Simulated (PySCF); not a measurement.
# C2H7AlO (SMILES CC[O][AlH2]): levels of theory compared

We compute a comparison of 6 runs (HF/STO-3G, HF/3-21G, HF/def2-SVP, BLYP/6-31+G*, PBE/6-31G**, PBE0/def2-SVP) of C2H7AlO. Input form: a Python script.

The calculation is run with PySCF 2.14.0.

### Step 1. Starting point

C2H7AlO: 11 atoms, total charge 0, spin state singlet. SMILES: `CC[O][AlH2]`. The shape is that of a PBE0-D4/def2-TZVP optimisation. This is one conformer, not always the lowest.

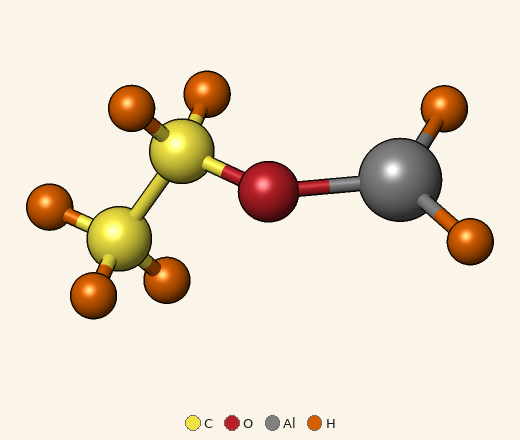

The structure, seen from a chosen angle (carbon yellow, oxygen red, aluminium grey, hydrogen orange).

### Step 2. Energy and forces at HF/STO-3G (run 1)

The input, job.py:

```python
import pyscf.grad
from pyscf import gto

mol = gto.Mole()
mol.atom = [
    ('C', (-1.291600, 0.970400, 0.183500)),
    ('C', (-0.116600, 0.213400, 0.760500)),
    ('O', (0.178600, -0.919600, -0.011800)),
    ('Al', (1.507600, -1.383600, -0.941100)),
    ('H', (-2.164800, 0.318900, 0.109300)),
    ('H', (-1.547500, 1.823500, 0.817200)),
    ('H', (-1.059100, 1.345000, -0.816700)),
    ('H', (-0.354200, -0.115100, 1.779600)),
    ('H', (0.755700, 0.879000, 0.833700)),
    ('H', (2.756800, -0.410700, -1.023400)),
    ('H', (1.400400, -2.777900, -1.670200)),
]
mol.verbose = 4
mol.charge = 0
mol.basis = 'sto-3g'
mol.max_memory = 1860
mol.build()

mf = mol.RHF()
mf.conv_tol = 1e-10
mf.kernel()
if not mf.converged:
    mf = mf.newton().run(mf.mo_coeff, mf.mo_occ)

e_final = mf.e_tot
print('E(%s) = %.9f' % ('HF', e_final))
grad = mf.Gradients().kernel()
mf.analyze()
```

Started as:

```console
OMP_NUM_THREADS=1 python job.py
```

Output:

```text
PySCF version 2.14.0

[... 79 lines left out ...]
Total Energy =                        -391.765918416583418
[... 3 lines left out ...]
Two-electron Coulomb Energy =          347.683175499066351
[... 5 lines left out ...]
MO #3   energy= -11.0747346741416  occ= 2
[... 3 lines left out ...]
MO #7   energy= -2.9550873696053   occ= 2
[... 3 lines left out ...]
MO #11  energy= -0.775801633081704 occ= 2
[... 3 lines left out ...]
MO #15  energy= -0.490879448468044 occ= 2
[... 3 lines left out ...]
MO #19  energy= -0.296564631757779 occ= 2
[... 3 lines left out ...]
MO #23  energy= 0.587148007636245  occ= 0
[... 3 lines left out ...]
MO #27  energy= 0.717657462202833  occ= 0
[... 3 lines left out ...]
MO #31  energy= 0.861952455232679  occ= 0
[... 6 lines left out ...]
pop of  0 C 2pz           1.03277
pop of  1 C 1s            1.99981
pop of  1 C 2s            1.02866
pop of  1 C 2px           1.00614
pop of  1 C 2py           0.92767
pop of  1 C 2pz           0.98391
pop of  2 O 1s            1.99990
pop of  2 O 2s            1.65507
pop of  2 O 2px           1.67446
pop of  2 O 2py           1.45152
pop of  2 O 2pz           1.59146
pop of  3 Al 1s           2.00000
pop of  3 Al 2s           1.99996
pop of  3 Al 3s           0.93474
pop of  3 Al 2px          1.99875
pop of  3 Al 2py          1.99857
pop of  3 Al 2pz          1.99892
pop of  3 Al 3px          0.46585
pop of  3 Al 3py          0.54801
pop of  3 Al 3pz          0.27401
pop of  4 H 1s            0.96409
pop of  5 H 1s            0.96821
pop of  6 H 1s            0.97311
pop of  7 H 1s            0.98629
pop of  8 H 1s            0.99674
pop of  9 H 1s            1.23859
pop of  10 H 1s           1.22608
 ** Mulliken atomic charges  **
charge of    0C =     -0.10945
charge of    1C =      0.05380
charge of    2O =     -0.37242
charge of    3Al =      0.78119
charge of    4H =      0.03591
charge of    5H =      0.03179
charge of    6H =      0.02689
charge of    7H =      0.01371
charge of    8H =      0.00326
charge of    9H =     -0.23859
charge of   10H =     -0.22608
Dipole moment(X, Y, Z, Debye):  0.62917,  0.37494, -0.12240
```

Wall time 2.3 s (1 thread of Intel Xeon at 2.70GHz, shared host); peak memory 0.12 GiB.

### Step 3. Energy and forces at HF/3-21G (run 2)

The input, run.py:

```python
import pyscf.grad
from pyscf import gto, scf

system = gto.M(
    atom='''
C     -1.291600     0.970400     0.183500
C     -0.116600     0.213400     0.760500
O      0.178600    -0.919600    -0.011800
Al     1.507600    -1.383600    -0.941100
H     -2.164800     0.318900     0.109300
H     -1.547500     1.823500     0.817200
H     -1.059100     1.345000    -0.816700
H     -0.354200    -0.115100     1.779600
H      0.755700     0.879000     0.833700
H      2.756800    -0.410700    -1.023400
H      1.400400    -2.777900    -1.670200
''',
    max_memory=1860,
    spin=0,
    charge=0,
    verbose=4,
    basis='3-21g',
)

myscf = scf.RHF(system)
myscf.conv_tol = 1e-10
myscf.kernel()
if not myscf.converged:
    myscf = myscf.newton().run(myscf.mo_coeff, myscf.mo_occ)

e_tot = myscf.e_tot
print('Final energy', e_tot)
grad = myscf.Gradients().kernel()
dip = myscf.dip_moment()
pop, q = myscf.mulliken_pop()
```

Started as:

```console
OMP_NUM_THREADS=1 python run.py
```

Output:

```text
PySCF version 2.14.0

[... 65 lines left out ...]
converged SCF energy = -394.43926661624
Final energy -394.43926661624005
[... 11 lines left out ...]
Dipole moment(X, Y, Z, Debye):  0.44833,  1.09634,  0.36889
[... 27 lines left out ...]
pop of  2 O 3pz           0.96815
pop of  3 Al 1s           1.99881
pop of  3 Al 2s           1.98056
pop of  3 Al 3s           0.58184
pop of  3 Al 4s           0.27894
pop of  3 Al 2px          1.96214
pop of  3 Al 2py          1.96267
pop of  3 Al 2pz          1.95827
pop of  3 Al 3px          0.31527
pop of  3 Al 3py          0.42860
pop of  3 Al 3pz          0.20547
pop of  3 Al 4px          0.06415
pop of  3 Al 4py          0.10784
pop of  3 Al 4pz          0.04907
pop of  4 H 1s            0.46566
pop of  4 H 2s            0.31470
pop of  5 H 1s            0.46831
pop of  5 H 2s            0.34209
pop of  6 H 1s            0.46866
pop of  6 H 2s            0.33590
pop of  7 H 1s            0.48347
pop of  7 H 2s            0.32260
pop of  8 H 1s            0.48517
pop of  8 H 2s            0.34893
pop of  9 H 1s            0.39857
pop of  9 H 2s            0.89078
pop of  10 H 1s           0.40013
pop of  10 H 2s           0.87964
 ** Mulliken atomic charges  **
charge of    0C =     -0.60712
charge of    1C =     -0.01407
charge of    2O =     -0.88057
charge of    3Al =      1.10639
charge of    4H =      0.21964
charge of    5H =      0.18960
charge of    6H =      0.19543
charge of    7H =      0.19394
charge of    8H =      0.16589
charge of    9H =     -0.28935
charge of   10H =     -0.27978
```

Wall time 2.4 s (1 thread of Intel Xeon at 2.70GHz, shared host); peak memory 0.12 GiB.

Run 3 isn't shown in full; the table further down has it.

### Step 4. Energy and gradient at BLYP/6-31+G(d) (spherical functions) (run 4)

The input, input.py:

```python
from pyscf import gto, dft

mol = gto.M(
    atom='''
C       -1.291600       0.970400       0.183500
C       -0.116600       0.213400       0.760500
O        0.178600      -0.919600      -0.011800
Al       1.507600      -1.383600      -0.941100
H       -2.164800       0.318900       0.109300
H       -1.547500       1.823500       0.817200
H       -1.059100       1.345000      -0.816700
H       -0.354200      -0.115100       1.779600
H        0.755700       0.879000       0.833700
H        2.756800      -0.410700      -1.023400
H        1.400400      -2.777900      -1.670200
''',
    max_memory=1860,
    basis='6-31+g*',
    charge=0,
    verbose=4,
)

myscf = dft.RKS(mol)
myscf.xc = 'blyp'
myscf.grids.level = 5
myscf.conv_tol = 1e-10
myscf.kernel()
if not myscf.converged:
    myscf = myscf.newton().run(myscf.mo_coeff, myscf.mo_occ)

etot = myscf.e_tot
print('Final energy', etot)
grad = myscf.nuc_grad_method().kernel()
dip = myscf.dip_moment()
pop, q = myscf.mulliken_pop()
```

Started as:

```console
OMP_NUM_THREADS=1 python input.py
```

Output:

```text
PySCF version 2.14.0

[... 85 lines left out ...]
converged SCF energy = -398.019755199666
Final energy -398.0197551996662
[... 12 lines left out ...]
Dipole moment(X, Y, Z, Debye):  0.10826,  0.93342,  0.41981
[... 63 lines left out ...]
pop of  3 Al 3px          0.41888
pop of  3 Al 3py          0.51639
pop of  3 Al 3pz          0.25972
pop of  3 Al 4px          0.04591
pop of  3 Al 4py          0.07123
pop of  3 Al 4pz          0.00984
pop of  3 Al 5px          0.01102
pop of  3 Al 5py          0.05579
pop of  3 Al 5pz          0.00717
pop of  3 Al 3dxy         0.05495
pop of  3 Al 3dyz         0.02793
pop of  3 Al 3dz^2        0.02796
pop of  3 Al 3dxz         0.03324
pop of  3 Al 3dx2-y2      0.04823
pop of  4 H 1s            0.53300
pop of  4 H 2s            0.25742
pop of  5 H 1s            0.53350
pop of  5 H 2s            0.27697
pop of  6 H 1s            0.53497
pop of  6 H 2s            0.27153
pop of  7 H 1s            0.54272
pop of  7 H 2s            0.28623
pop of  8 H 1s            0.54356
pop of  8 H 2s            0.29166
pop of  9 H 1s            0.49847
pop of  9 H 2s            0.59008
pop of  10 H 1s           0.49876
pop of  10 H 2s           0.57609
 ** Mulliken atomic charges  **
charge of    0C =     -0.62452
charge of    1C =     -0.18495
charge of    2O =     -0.27813
charge of    3Al =      0.32256
charge of    4H =      0.20958
charge of    5H =      0.18953
charge of    6H =      0.19350
charge of    7H =      0.17105
charge of    8H =      0.16478
charge of    9H =     -0.08854
charge of   10H =     -0.07485
```

Run time: 68 s. Hardware: 1 thread of Intel Xeon at 2.70GHz, shared host; peak memory 0.92 GiB.

Run 5 isn't shown in full; the table further down has it.

### Step 5. Energy and gradient at PBE0/def2-SVP (run 6)

The input, run.py:

```python
from pyscf import gto, dft

mol = gto.M(
    atom='''
C       -1.291600       0.970400       0.183500
C       -0.116600       0.213400       0.760500
O        0.178600      -0.919600      -0.011800
Al       1.507600      -1.383600      -0.941100
H       -2.164800       0.318900       0.109300
H       -1.547500       1.823500       0.817200
H       -1.059100       1.345000      -0.816700
H       -0.354200      -0.115100       1.779600
H        0.755700       0.879000       0.833700
H        2.756800      -0.410700      -1.023400
H        1.400400      -2.777900      -1.670200
''',
    basis='def2-svp',
    spin=0,
    verbose=4,
    max_memory=1860,
)

mf = dft.RKS(mol, xc='pbe0')
mf.conv_tol = 1e-10
mf.grids.level = 5
mf.kernel()
if not mf.converged:
    mf = mf.newton().run(mf.mo_coeff, mf.mo_occ)

e_final = mf.e_tot
print(f'total energy: {e_final:.8f} hartree')
grad = mf.nuc_grad_method().kernel()
mf.analyze()
```

Started as:

```console
OMP_NUM_THREADS=1 python run.py
```

Output:

```text
PySCF version 2.14.0

[... 94 lines left out ...]
Nuclear Repulsion Energy =             157.346074963818438
[... 10 lines left out ...]
MO #5   energy= -4.17961570398221  occ= 2
[... 8 lines left out ...]
MO #14  energy= -0.43133516336345  occ= 2
[... 8 lines left out ...]
MO #23  energy= 0.0581037212907529 occ= 0
[... 8 lines left out ...]
MO #32  energy= 0.244842767926478  occ= 0
[... 8 lines left out ...]
MO #41  energy= 0.504984897556324  occ= 0
[... 8 lines left out ...]
MO #50  energy= 0.717283501399456  occ= 0
[... 8 lines left out ...]
MO #59  energy= 1.30445466780633   occ= 0
[... 8 lines left out ...]
MO #68  energy= 1.67826128532735   occ= 0
[... 8 lines left out ...]
MO #77  energy= 2.03348240572076   occ= 0
[... 8 lines left out ...]
MO #86  energy= 2.6936965626206    occ= 0
[... 8 lines left out ...]
MO #95  energy= 3.40527161102315   occ= 0
[... 70 lines left out ...]
pop of  5 H 2py           0.00072
pop of  5 H 2pz           0.00036
pop of  6 H 1s            0.89489
pop of  6 H 2s            0.00745
pop of  6 H 2px           0.00006
pop of  6 H 2py           0.00017
pop of  6 H 2pz           0.00093
pop of  7 H 1s            0.89779
pop of  7 H 2s            0.00806
pop of  7 H 2px           0.00010
pop of  7 H 2py           0.00040
pop of  7 H 2pz           0.00100
pop of  8 H 1s            0.91510
pop of  8 H 2s            0.00742
pop of  8 H 2px           0.00086
pop of  8 H 2py           0.00054
pop of  8 H 2pz           0.00012
pop of  9 H 1s            1.15854
pop of  9 H 2s            0.00242
pop of  9 H 2px           0.00165
pop of  9 H 2py           0.00125
pop of  9 H 2pz           0.00005
pop of  10 H 1s           1.14233
pop of  10 H 2s           0.00128
pop of  10 H 2px          0.00009
pop of  10 H 2py          0.00237
pop of  10 H 2pz          0.00059
 ** Mulliken atomic charges  **
charge of    0C =     -0.29880
charge of    1C =      0.05674
charge of    2O =     -0.60548
charge of    3Al =      0.68773
charge of    4H =      0.10448
charge of    5H =      0.10078
charge of    6H =      0.09650
charge of    7H =      0.09266
charge of    8H =      0.07595
charge of    9H =     -0.16391
charge of   10H =     -0.14666
Dipole moment(X, Y, Z, Debye):  0.07176,  0.91560,  0.42853
```

Wall time 59 s (1 thread of Intel Xeon at 2.70GHz, shared host); peak memory 0.97 GiB.

### Step 6. The series

```tsv
run	level	integration grid	energy (Eh)	dipole moment (D)	HOMO energy (eV)	LUMO energy (eV)	wall time
1	HF/STO-3G	–	-391.765918	0.74	-7.94	9.46	2.3 s
2	HF/3-21G	–	-394.439267	1.24	-11.13	1.83	2.4 s
3	HF/def2-SVP	–	-396.432370	1.06	-11.47	1.91	10 s
4	BLYP/6-31+G* (spherical functions)	5	-398.019755	1.03	-6.49	-1.65	68 s
5	PBE/6-31G** (spherical functions)	5	-397.743721	1.04	-6.35	-1.58	67 s
6	PBE0/def2-SVP	5	-397.612768	1.01	-7.94	-0.83	59 s
```

### Step 7. What came out

| quantity | value |
| --- | --- |
| run 6: total energy | -397.61277 Eh |
| run 6: dipole moment | 1.01 D |
| run 6: HOMO energy | -7.94 eV |
| run 6: LUMO energy | -0.83 eV |
| run 6: HOMO–LUMO gap | 7.11 eV |
| run 6: largest force on an atom | 0.502 eV/Å |

What this shows: The dipole moment (its size) runs from 0.74 D (HF/STO-3G) to 1.24 D (HF/3-21G). The HOMO–LUMO gap runs from 4.77 eV (PBE/6-31G**) to 17.40 eV (HF/STO-3G). The two ends differ in method and basis. Totals of different functionals can't be ranked against each other. In run 1 the basis is minimal, so the values are rough. All runs together took 3.5 min, the longest 68 s.
